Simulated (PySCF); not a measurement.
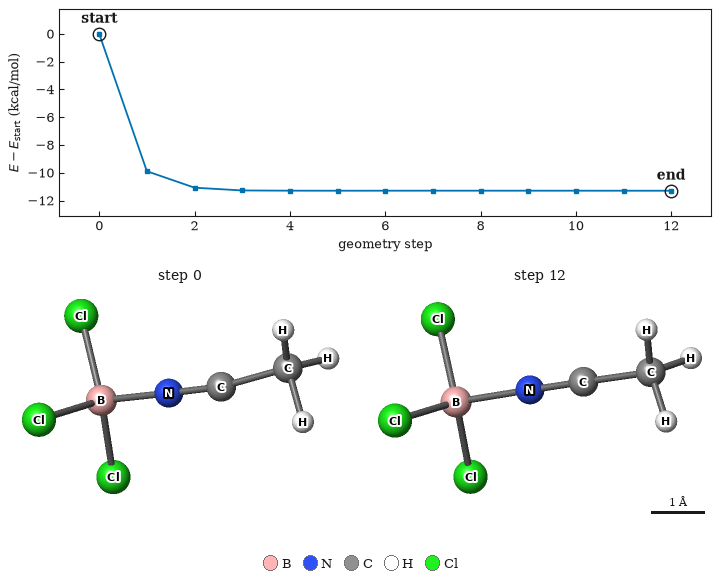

First and last geometry of a relaxation of C2H3BCl3N, with the history of the run. Style: ball-and-stick. Shown at a tilt.

The start comes from GFN2-xTB. Its atoms were then displaced at random by about 0.03 Å.

Level of theory: PBE0-D3(BJ)/def2-SVP geometry optimisation, gas phase (PySCF). 

Question: What do the curves and the structures tell?

Answer: It converged. The energy falls by 11.3 kcal/mol in 12 geometry steps. The B atom moves most after the best rigid fit: 0.11 Å. Largest moves by element: B 0.11 Å, Cl 0.11 Å, C 0.11 Å, H 0.07 Å, N 0.06 Å. Some distances before and after: B–Cl 1.930 → 1.826 Å, B–N 1.487 → 1.585 Å, C–H 1.188 → 1.100 Å, C–H 1.054 → 1.100 Å. Bond angles that change, for instance: C–C–H 100.4° → 109.4°, N–C–C 171.3° → 179.6°, H–C–H 116.1° → 109.5°.

Time and hardware: the PBE0-D3(BJ)/def2-SVP geometry optimisation behind this (10 atoms in its input) took 71 s of wall time on one thread of Arm Neoverse V2, with a peak memory of 0.47 GiB. The host was shared with other jobs, which can slow a run.
